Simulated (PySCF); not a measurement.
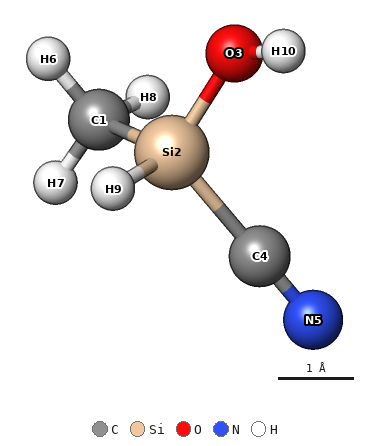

Fig. 1: The input geometry (ball-and-stick view, seen at a tilt; atoms are numbered from 1 in the order of the input).

# Excited-state calculation of C$_{2}$H$_{5}$NOSi

System: C$_{2}$H$_{5}$NOSi.
Method: TDDFT B97-D/def2-SVPD, vertical, IEF-PCM tetrahydrofuran (non-equilibrium linear response), core orbitals frozen in the response (PySCF 2.14.0).

The geometry comes from this level: GFN2-xTB. It belongs to a series of runs on one base structure; here: solvent tetrahydrofuran; B97-D/def2-SVPD; 12 states.

**Input**
```
{"job": {"kind": "uv", "xc": "B97-D", "basis": "def2-SVPD", "solvent": "tetrahydrofuran", "nstates": 12, "ntriplets": 2, "tda": false}, "charge": 0, "multiplicity": 1}
C     -1.373732    -0.395123    -0.227516
Si     0.269447     0.270112     0.421944
O      0.494465     1.692686    -0.327583
C      1.634536    -0.923076    -0.064686
N      2.468867    -1.651624    -0.356446
H     -2.187768     0.280264     0.018161
H     -1.601320    -1.364387     0.205673
H     -1.354961    -0.509040    -1.308097
H      0.364492     0.399005     1.877653
H      1.294858     2.205836    -0.261631
```

The first line tells a small driver script what to run in PySCF; the rest is the geometry in Å.

Launched with:
```bash
OMP_NUM_THREADS=1 python <driver script> task.json out
```

**What the program printed**
```
coarse grid: 9048 points
cycle   1  E = -498.1155382565  dE =  4.158e-01  |g| = 8.963e-01  |ddm| = 4.087e+00
cycle   2  E = -497.4954770881  dE =  6.201e-01  |g| = 1.905e+00  |ddm| = 2.666e+00
cycle   3  E = -498.2614021605  dE = -7.659e-01  |g| = 2.972e-01  |ddm| = 1.884e+00
cycle   4  E = -498.2768385133  dE = -1.544e-02  |g| = 1.682e-01  |ddm| = 3.740e-01
cycle   5  E = -498.2821079110  dE = -5.269e-03  |g| = 7.709e-02  |ddm| = 2.267e-01
cycle   6  E = -498.2834401390  dE = -1.332e-03  |g| = 1.135e-02  |ddm| = 7.778e-02
cycle   7  E = -498.2834752018  dE = -3.506e-05  |g| = 3.029e-03  |ddm| = 1.646e-02
cycle   8  E = -498.2834776227  dE = -2.421e-06  |g| = 5.165e-04  |ddm| = 4.469e-03
final grid: 83408 points
cycle   9  E = -498.3584539117  dE = -3.387e-05  |g| = 7.301e-03  |ddm| = 1.008e-01
cycle  10  E = -498.3584326167  dE =  2.129e-05  |g| = 1.227e-02  |ddm| = 2.552e-02
cycle  11  E = -498.3584621933  dE = -2.958e-05  |g| = 4.469e-03  |ddm| = 1.549e-02
cycle  12  E = -498.3584668516  dE = -4.658e-06  |g| = 7.309e-04  |ddm| = 3.842e-03
cycle  13  E = -498.3584669585  dE = -1.070e-07  |g| = 1.996e-04  |ddm| = 9.732e-04
cycle  14  E = -498.3584669672  dE = -8.667e-09  |g| = 5.369e-05  |ddm| = 2.231e-04
cycle  15  E = -498.3584669679  dE = -7.157e-10  |g| = 1.131e-05  |ddm| = 6.960e-05
```

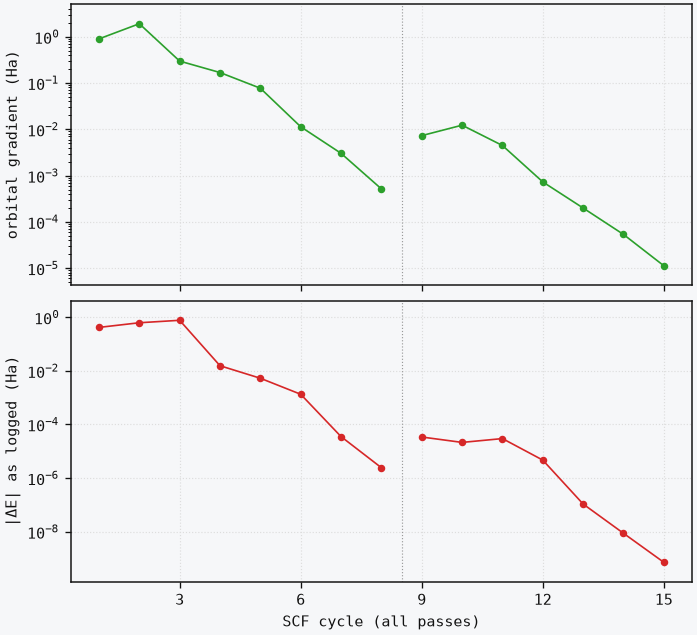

Fig. 2: Convergence of the self-consistent field: orbital gradient and size of the energy change against the SCF cycle. The dotted line marks the change from a coarse to the final integration grid. The first 8 cycles use a coarse grid, the final grid takes over at cycle 9, and the field converges after 15 cycles in all.

```
converged SCF energy = -498.3584669679

Static polarisability (au): isotropic 71.710, principal 62.015 67.597 85.519

Singlet excitations
state   eV       nm        f      main configurations
  1   6.2204    199.3   0.00537   H->L 0.99
  2   6.6799    185.6   0.04482   H->L+1 0.93
  3   6.7708    183.1   0.00777   H-1->L 0.96
  4   7.1474    173.5   0.02168   H-1->L+1 0.86, H-2->L 0.10
  5   7.4137    167.2   0.00681   H-3->L 0.75
  6   7.5194    164.9   0.05892   H-2->L 0.45, H-3->L+1 0.19, H-2->L+1 0.14
  7   7.6179    162.8   0.03124   H-2->L+1 0.75, H-2->L 0.10
  8   7.7940    159.1   0.00461   H-4->L 0.80
  9   7.9135    156.7   0.01101   H->L+2 0.93
 10   8.0886    153.3   0.09835   H-5->L 0.76, H-3->L+1 0.17
 11   8.1667    151.8   0.01622   H-4->L+1 0.58, H-3->L+1 0.19
 12   8.2664    150.0   0.00435   H-6->L 0.88

Triplet excitations (Tamm-Dancoff, eV): 5.9643 6.0896
```

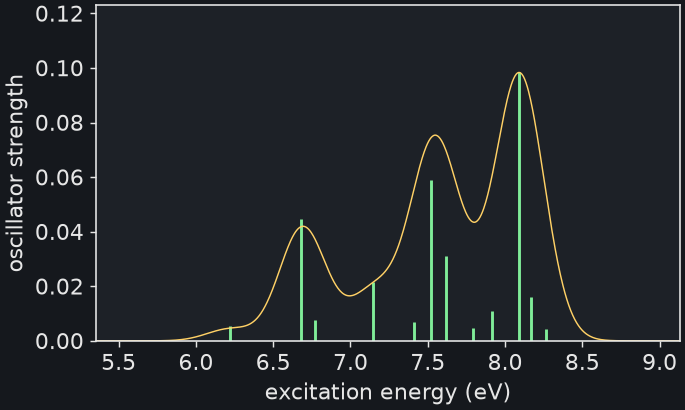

Fig. 3: Computed excitations as sticks (degenerate states added up, dark ones marked on the axis), with a Gaussian envelope of 0.35 eV full width at half maximum, scaled to the tallest. Of the 12 states the lowest lies at 6.22 eV (f = 0.005); the strongest line is at 8.09 eV, or 153 nm (f = 0.098).

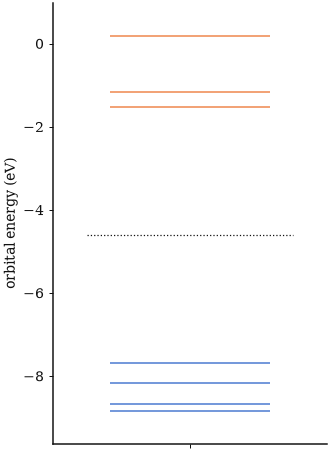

Fig. 4: Orbital energies near the frontier; the dotted line parts filled from empty levels, and levels within 0.02 eV of each other stand side by side. Highest filled −7.69 eV, lowest empty −1.52 eV, 6.17 eV apart.

**Summary**

```json
{"quantity": "outcome", "value": "converged"}
{"quantity": "total energy", "value": "−498.358467 hartree"}
{"quantity": "HOMO", "value": "−7.69 eV"}
{"quantity": "LUMO", "value": "−1.52 eV"}
{"quantity": "dipole moment", "value": "4.00 D"}
{"quantity": "mean polarisability", "value": "71.71 a.u."}
{"quantity": "lowest singlet excitation", "value": "6.22 eV"}
{"quantity": "hardware", "value": "1 CPU thread, shared host"}
{"quantity": "wall time", "value": "10 s"}
{"quantity": "peak memory", "value": "0.56 GiB"}
```

**Remarks**

Settings chosen away from the usual ones: solvent tetrahydrofuran; B97-D/def2-SVPD; 12 states.

Hardware: one thread of Intel Xeon at 2.6 GHz. The machine was shared with other jobs.
